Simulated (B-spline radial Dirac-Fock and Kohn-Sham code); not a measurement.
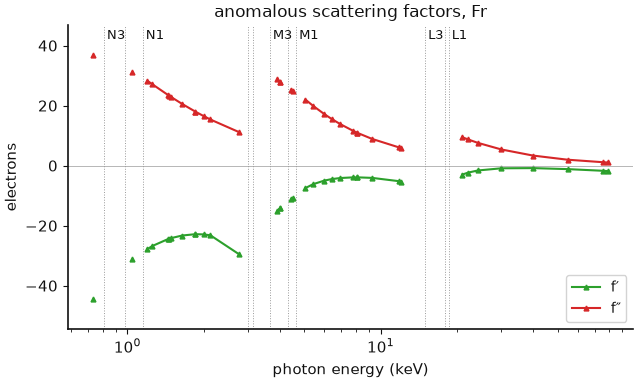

Anomalous X-ray scattering factors f′ and f″ against photon energy at the marked points (none within 2.5 % of an edge; lines break at edges), with edges marked. It refers to neutral Fr. The calculation used a dispersion relation over the photoeffect in a Dirac–Hartree–Slater potential, tabulated edges, no fine structure (a radial B-spline solver).

**At which of the marked points is f′ most negative?**

At 734.4 eV, f′ = −44.5.

**What are f′ and f″ at Cu Kα?**

f′ = −3.90 and f″ = 11.0 electrons at 8.048 keV.

**What are f′ and f″ at Cr Kα?**

f′ = −6.18 and f″ = 19.9 electrons at 5.415 keV.
